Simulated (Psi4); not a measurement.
Single-point calculation of CF4

- system: CF4, multiplicity 3
- method: DSD-PBEP86/aug-cc-pVDZ, UKS (Psi4 1.11)

The geometry is that of the parent species in another charge or spin state. The geometry comes from this level: PBE0-D4/def2-TZVP.

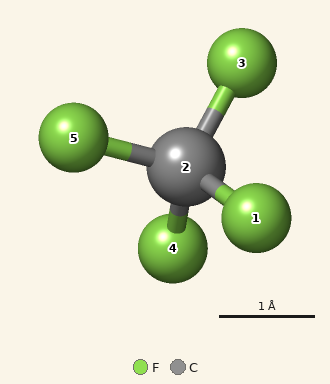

Figure 1. The structure (ball-and-stick view, seen at a tilt; atoms are numbered from 1 in the order of the input). Bond lengths as drawn: C–F 1.32 Å.

### The input (run.py)
```python
import psi4

psi4.set_memory('1600 MB')
psi4.set_num_threads(1)
psi4.set_output_file('cf4.out', False)

with open('cf4.xyz') as f:
    atoms = ''.join(f.readlines()[2:])
geom = psi4.geometry('0 3\n' + atoms + 'symmetry c1\nno_reorient\nno_com')

options = {'basis': 'aug-cc-pVDZ', 'reference': 'uks', 'puream': True, 'e_convergence': 1e-09, 'd_convergence': 1e-08, 'scf_type': 'pk', 'dft_radial_points': 99, 'dft_spherical_points': 590, 'num_frozen_docc': 5, 'maxiter': 100}
psi4.set_options(options)

e_tot = psi4.energy('dsd-pbep86')
print(f'total energy {e_tot:.8f} hartree = {e_tot * 27.211386:.5f} eV')
```

### File cf4.xyz
```
5
CF4
F     -0.850100     0.025300     0.989500
C      0.010000    -0.014700    -0.008300
F      1.157500    -0.501300     0.420100
F     -0.464000    -0.786000    -0.966200
F      0.196600     1.203000    -0.476700
```

Hardware: 1 thread of AMD EPYC (Zen 3), 192 GiB of memory available, shared host.

Run as:
```bash
python run.py
```

### The program's output
```
Psi4 1.11 release

   => Loading Basis Set <=

    Name: AUG-CC-PVDZ
    Role: ORBITAL
    Keyword: BASIS

         ---------------------------------------------------------
                                   SCF
                              UKS Reference
                        1 Threads,   1525 MiB Core
         ---------------------------------------------------------

  ==> Geometry <==

    Molecular point group: c1
    Full point group: C1

    Geometry (in Angstrom), charge = 0, multiplicity = 3:

       Center              X                  Y                   Z               Mass
    ------------   -----------------  -----------------  -----------------  -----------------
         F           -0.850100000000     0.025300000000     0.989500000000    18.998403162730
         C            0.010000000000    -0.014700000000    -0.008300000000    12.000000000000
         F            1.157500000000    -0.501300000000     0.420100000000    18.998403162730
         F           -0.464000000000    -0.786000000000    -0.966200000000    18.998403162730
         F            0.196600000000     1.203000000000    -0.476700000000    18.998403162730

  Running in c1 symmetry.

  Rotational constants: A =      0.19155  B =      0.19149  C =      0.19148 [cm^-1]
  Rotational constants: A =   5742.61526  B =   5740.65090  C =   5740.50460 [MHz]
  Nuclear repulsion =  206.220055212762873

  Charge       = 0
  Multiplicity = 3
  Electrons    = 42
  Nalpha       = 22
  Nbeta        = 20

  ==> Algorithm <==

  SCF Algorithm Type is PK.
  DIIS enabled.
  MOM disabled.
  Fractional occupation disabled.
  Guess Type is SAD.
  Energy threshold   = 1.00e-09
  Density threshold  = 1.00e-08
  Integral threshold = 1.00e-12

  ==> Primary Basis <==

  Basis Set: AUG-CC-PVDZ
    Blend: AUG-CC-PVDZ
    Number of shells: 45
    Number of basis functions: 115
    Number of Cartesian functions: 125
    Spherical Harmonics?: true
    Max angular momentum: 2

  ==> DFT Potential <==

   => LibXC <=

    Version 7.1.2

   => Composite Functional: DSD-PBEP86 <=

    DSD-PBEP86 SCS Double Hybrid XC Functional (not dispersion corrected)

    Deriv               =              1
    GGA                 =           TRUE
    Meta                =          FALSE

    Exchange Hybrid     =           TRUE
    MP2 Hybrid          =           TRUE

   => Exchange Functionals <=

    0.2800     XC_GGA_X_PBE

   => Exact (HF) Exchange <=

    0.7200               HF

   => Correlation Functionals <=

    0.4400     XC_GGA_C_P86

   => MP2 Correlation <=

    MP2 SCS Hybrid      =           TRUE
    MP2 OS Alpha        =       0.510000
    MP2 SS Alpha        =       0.360000

   => LibXC Density Thresholds  <==

    XC_GGA_C_P86:  1.00E-15
    XC_GGA_X_PBE:  1.00E-15

   => Molecular Quadrature <=

    Radial Scheme          =       TREUTLER
    Pruning Scheme         =           NONE
    Nuclear Scheme         =       TREUTLER

    Blocking Scheme        =         OCTREE
    BS radius alpha        =              1
    Pruning alpha          =              1
    Radial Points          =             99
    Spherical Points       =            590
    Total Points           =         284478
    Total Blocks           =           2119
    Max Points             =            256
    Max Functions          =            115
    Weights Tolerance      =       1.00E-15

  ==> Integral Setup <==

  Using in-core PK algorithm.
   Calculation information:
      Number of atoms:                   5
      Number of AO shells:              45
      Number of primitives:            125
      Number of atomic orbitals:       125
      Number of basis functions:       115

      Integral cutoff                 1.00e-12
      Number of threads:                 1

  Performing in-core PK
  Using 44495570 doubles for integral storage.
  We computed 534845 shell quartets total.
  Whereas there are 536130 unique shell quartets.

  ==> DiskJK: Disk-Based J/K Matrices <==

    J tasked:                  Yes
    K tasked:                  Yes
    wK tasked:                  No
    Memory [MiB]:             1029
    Schwarz Cutoff:          1E-12

  Cached 12.5% of DFT collocation blocks in 0.112 [GiB].

  Minimum eigenvalue in the overlap matrix is 1.5913502516E-03.
  Reciprocal condition number of the overlap matrix is 2.1778919429E-04.
    Using symmetric orthogonalization.

  ==> Pre-Iterations <==

  SCF Guess: Superposition of Atomic Densities via on-the-fly atomic UHF (no occupation information).

   -------------------------
    Irrep   Nso     Nmo
   -------------------------
     A        115     115
   -------------------------
    Total     115     115
   -------------------------

  ==> Iterations <==

                        Total Energy        Delta E     RMS |[F,P]|

   @UKS iter SAD:  -436.02252015738611   -4.36023e+02   0.00000e+00
   @UKS iter   1:  -435.77782154194398    2.44699e-01   4.58015e-03 DIIS/ADIIS
   @UKS iter   2:  -435.82962281560441   -5.18013e-02   3.88714e-03 DIIS/ADIIS
   @UKS iter   3:  -435.89612615462283   -6.65033e-02   5.45966e-04 DIIS/ADIIS
   @UKS iter   4:  -435.89862771630231   -2.50156e-03   2.60923e-04 DIIS/ADIIS
   @UKS iter   5:  -435.89998424342502   -1.35653e-03   2.19249e-04 DIIS/ADIIS
   @UKS iter   6:  -435.90052924861408   -5.45005e-04   1.60664e-04 DIIS/ADIIS
   @UKS iter   7:  -435.90166066076222   -1.13141e-03   1.87928e-04 DIIS/ADIIS
   @UKS iter   8:  -435.90121702343225    4.43637e-04   1.83828e-04 DIIS/ADIIS
   @UKS iter   9:  -435.89858989946146    2.62712e-03   8.61727e-05 DIIS
   @UKS iter  10:  -435.89869117369170   -1.01274e-04   8.55701e-05 DIIS
   @UKS iter  11:  -435.89886213176260   -1.70958e-04   7.27970e-05 DIIS
   @UKS iter  12:  -435.89892014987663   -5.80181e-05   3.70674e-05 DIIS
   @UKS iter  13:  -435.89909009642173   -1.69947e-04   4.78809e-05 DIIS
   @UKS iter  14:  -435.89916543306299   -7.53366e-05   4.59248e-05 DIIS
   @UKS iter  15:  -435.89918518801801   -1.97550e-05   4.44214e-05 DIIS
   @UKS iter  16:  -435.89920575934747   -2.05713e-05   4.74513e-05 DIIS
   @UKS iter  17:  -435.89919066677936    1.50926e-05   4.61289e-05 DIIS
   @UKS iter  18:  -435.89916002458563    3.06422e-05   2.23847e-05 DIIS
   @UKS iter  19:  -435.89917788060046   -1.78560e-05   1.42766e-05 DIIS
   @UKS iter  20:  -435.89921554924967   -3.76686e-05   8.59652e-06 DIIS
   @UKS iter  21:  -435.89922124167214   -5.69242e-06   8.77702e-06 DIIS
   @UKS iter  22:  -435.89922250836264   -1.26669e-06   3.09077e-06 DIIS
   @UKS iter  23:  -435.89922335227743   -8.43915e-07   1.46558e-06 DIIS
   @UKS iter  24:  -435.89922348095075   -1.28673e-07   1.21141e-06 DIIS
   @UKS iter  25:  -435.89922350411172   -2.31610e-08   5.96902e-07 DIIS
   @UKS iter  26:  -435.89922354054477   -3.64331e-08   6.40247e-07 DIIS
   @UKS iter  27:  -435.89922353801217    2.53260e-09   3.60655e-07 DIIS
   @UKS iter  28:  -435.89922354973243   -1.17203e-08   2.91475e-07 DIIS
   @UKS iter  29:  -435.89922356156495   -1.18325e-08   1.78942e-07 DIIS
   @UKS iter  30:  -435.89922356802532   -6.46037e-09   1.07172e-07 DIIS
   @UKS iter  31:  -435.89922357801805   -9.99273e-09   5.81947e-08 DIIS
   @UKS iter  32:  -435.89922357846319   -4.45141e-10   3.09611e-08 DIIS
   @UKS iter  33:  -435.89922357850281   -3.96199e-11   2.33239e-08 DIIS
   @UKS iter  34:  -435.89922357850367   -8.52651e-13   1.57102e-08 DIIS
   @UKS iter  35:  -435.89922357850003    3.63798e-12   9.82954e-09 DIIS
  Energy and wave function converged.

  ==> Post-Iterations <==

   Electrons on quadrature grid:
      Nalpha   =   22.0000000528 ; deviation = 5.281e-08
      Nbeta    =   19.9999999777 ; deviation = -2.234e-08
      Ntotal   =   42.0000000305 ; deviation = 3.047e-08

   @Spin Contamination Metric:   2.327652938E-02
   @S^2 Expected:                2.000000000E+00
   @S^2 Observed:                2.023276529E+00
   @S   Expected:                1.000000000E+00
   @S   Observed:                1.000000000E+00

    Orbital Energies [Eh]
    ---------------------

    Alpha Occupied:

       1A    -26.026961     2A    -26.026931     3A    -26.026894
       4A    -25.909188     5A    -11.364978     6A     -1.835221
       7A     -1.733686     8A     -1.733644     9A     -1.647824
      10A     -1.072441    11A     -0.973180    12A     -0.973180
      13A     -0.934955    14A     -0.857462    15A     -0.857455
      16A     -0.817548    17A     -0.802431    18A     -0.802403
      19A     -0.772322    20A     -0.711000    21A     -0.710992
      22A     -0.099372

    Alpha Virtual:

      23A      0.027201    24A      0.027201    25A      0.032613
      26A      0.150260    27A      0.150270    28A      0.155504
      29A      0.166983    30A      0.166984    31A      0.193611
      32A      0.209177    33A      0.209196    34A      0.220577
      35A      0.237675    36A      0.268763    37A      0.271146
      38A      0.271149    39A      0.279726    40A      0.279727
      41A      0.282424    42A      0.349495    43A      0.399142
      44A      0.399151    45A      0.407308    46A      0.512375
      47A      0.512395    48A      0.513531    49A      0.591034
      50A      0.591044    51A      0.784609    52A      0.784620
      53A      0.788901    54A      0.920546    55A      1.020031
      56A      1.020042    57A      1.219898    58A      1.232303
      59A      1.232308    60A      1.292549    61A      1.293930
      62A      1.293942    63A      1.316215    64A      1.316240
      65A      1.349643    66A      1.376630    67A      1.376642
      68A      1.399783    69A      1.404988    70A      1.404991
      71A      1.502802    72A      1.502814    73A      1.525584
      74A      1.617022    75A      1.659980    76A      1.659982
      77A      1.672226    78A      1.700119    79A      1.700124
      80A      1.809032    81A      1.850440    82A      1.850477
      83A      2.184008    84A      2.184068    85A      2.187828
      86A      2.219969    87A      2.422129    88A      2.422168
      89A      2.441506    90A      2.452984    91A      2.453009
      92A      3.183295    93A      3.183302    94A      3.223454
      95A      3.476744    96A      4.531731    97A      4.531737
      98A      4.532089    99A      4.550291   100A      4.554017
     101A      4.554018   102A      4.614793   103A      4.615331
     104A      4.615352   105A      4.634405   106A      4.634432
     107A      4.644985   108A      4.694736   109A      4.694742
     110A      4.807303   111A      4.860983   112A      4.861006
     113A      4.946933   114A      4.946944   115A      4.977968

    Beta Occupied:

       1A    -26.006018     2A    -26.005990     3A    -26.005959
       4A    -25.909048     5A    -11.364983     6A     -1.793527
       7A     -1.671480     8A     -1.671449     9A     -1.639089
      10A     -1.053571    11A     -0.935880    12A     -0.935854
      13A     -0.926630    14A     -0.795601    15A     -0.795574
      16A     -0.759538    17A     -0.711728    18A     -0.711716
      19A     -0.666212    20A     -0.666196

    Beta Virtual:

      21A     -0.416078    22A      0.022705    23A      0.050768
      24A      0.050770    25A      0.055827    26A      0.160129
      27A      0.160139    28A      0.166615    29A      0.181655
      30A      0.181656    31A      0.213303    32A      0.230789
      33A      0.232875    34A      0.232892    35A      0.250600
      36A      0.278755    37A      0.278757    38A      0.280562
      39A      0.285260    40A      0.285261    41A      0.288412
      42A      0.356877    43A      0.406522    44A      0.406529
      45A      0.411380    46A      0.517031    47A      0.517051
      48A      0.517980    49A      0.604596    50A      0.604611
      51A      0.791181    52A      0.791190    53A      0.792678
      54A      0.923184    55A      1.023693    56A      1.023703
      57A      1.237046    58A      1.244516    59A      1.244524
      60A      1.297028    61A      1.303971    62A      1.303982
      63A      1.330818    64A      1.330839    65A      1.387500
      66A      1.387509    67A      1.390438    68A      1.408005
      69A      1.411524    70A      1.411526    71A      1.512501
      72A      1.512512    73A      1.529860    74A      1.622711
      75A      1.678025    76A      1.687138    77A      1.687155
      78A      1.711011    79A      1.711031    80A      1.851394
      81A      1.857066    82A      1.857100    83A      2.189646
      84A      2.189705    85A      2.195899    86A      2.223996
      87A      2.435300    88A      2.435341    89A      2.445741
      90A      2.454674    91A      2.454695    92A      3.199653
      93A      3.199663    94A      3.229416    95A      3.487217
      96A      4.565922    97A      4.565928    98A      4.566209
      99A      4.576243   100A      4.589357   101A      4.589364
     102A      4.648223   103A      4.650671   104A      4.650682
     105A      4.654563   106A      4.659845   107A      4.659853
     108A      4.697901   109A      4.697908   110A      4.848862
     111A      4.869299   112A      4.869318   113A      4.963116
     114A      4.963128   115A      4.990314

    Final Occupation by Irrep:
              A
    DOCC [    20 ]
    SOCC [     2 ]
    NA   [    22 ]
    NB   [    20 ]

  @UKS Final Energy:  -435.89922357850003

   => Energetics <=

    Nuclear Repulsion Energy =            206.2200552127628725
    One-Electron Energy =               -1011.0109779629799505
    Two-Electron Energy =                 382.2151209562587155
    DFT Exchange-Correlation Energy =     -13.3234217845416651
    Empirical Dispersion Energy =           0.0000000000000000
    VV10 Nonlocal Energy =                  0.0000000000000000
    Total Energy =                       -435.8992235785000275

  UHF NO Occupations:
  HONO-2 :   20  A 1.9945518
  HONO-1 :   21  A 1.0000000
  HONO-0 :   22  A 1.0000000
  LUNO+0 :   23  A 0.0054482
  LUNO+1 :   24  A 0.0054457
  LUNO+2 :   25  A 0.0001951
  LUNO+3 :   26  A 0.0001742

Computation Completed

Properties will be evaluated at   0.000000,   0.000000,   0.000000 [a0]

Properties computed using the SCF density matrix

 Multipole Moments:

 ------------------------------------------------------------------------------------
     Multipole            Electronic (a.u.)      Nuclear  (a.u.)        Total (a.u.)
 ------------------------------------------------------------------------------------

 L = 1.  Multiply by 2.5417464519 to convert [e a0] to [Debye]
 Dipole X            :         -0.6908123            0.7936850            0.1028727
 Dipole Y            :          1.8409144           -1.1701184            0.6707960
 Dipole Z            :          0.4018525           -0.6604593           -0.2586068
 Magnitude           :                                                    0.7262421

 ------------------------------------------------------------------------------------

	total time  =         88 seconds =       1.47 minutes

   => Loading Basis Set <=

    Name: (AUG-CC-PVDZ AUX)
    Role: RIFIT
    Keyword: DF_BASIS_MP2

	 --------------------------------------------------------
	                          DF-MP2
	      2nd-Order Density-Fitted Moller-Plesset Theory
	              UMP2 Wavefunction,   1 Threads

	 --------------------------------------------------------

	 --------------------------------------------------------
	                 NBF =   115, NAUX =   360
	 --------------------------------------------------------
	   CLASS    FOCC     OCC    AOCC    AVIR     VIR    FVIR
	   ALPHA       5      22      17      93      93       0
	    BETA       5      20      15      95      95       0
	 --------------------------------------------------------

	-----------------------------------------------------------
	 ==================> DF-MP2 Energies <====================
	-----------------------------------------------------------
	 Reference Energy          =    -435.8992235785000275 [Eh]
	 Singles Energy            =      -0.0000000000000000 [Eh]
	 Same-Spin Energy          =      -0.3247125343974013 [Eh]
	 Opposite-Spin Energy      =      -0.7896458449831461 [Eh]
	 Correlation Energy        =      -1.1143583793805474 [Eh]
	 Total Energy              =    -437.0135819578805467 [Eh]
	-----------------------------------------------------------
	 ================> DF-SCS-MP2 Energies <==================
	-----------------------------------------------------------
	 SCS Same-Spin Scale       =       0.3600000000000000 [-]
	 SCS Opposite-Spin Scale   =       0.5100000000000000 [-]
	 SCS Same-Spin Energy      =      -0.1168965123830645 [Eh]
	 SCS Opposite-Spin Energy  =      -0.4027193809414045 [Eh]
	 SCS Correlation Energy    =      -1.0558125254455757 [Eh]
	 SCS Total Energy          =    -436.9550361039455879 [Eh]
	-----------------------------------------------------------

    DSD-PBEP86 Energy Summary
    -------------------------
    DFT Reference Energy                  =  -435.8992235785000275
    Scaled MP2 Correlation                =    -0.5196158933244690
    @Final double-hybrid DFT total energy =  -436.4188394718244695

	total time  =          1 seconds =       0.02 minutes
```

### Standard output
```
total energy -436.41883947 hartree = -11875.56150 eV
```

### Key numbers

- outcome: converged
- total energy: −436.418839 hartree
- SCF energy: −435.899224 hartree
- basis functions: 115
- ⟨S²⟩: 2.023
- wall time: 91 s
- peak memory: 0.68 GiB
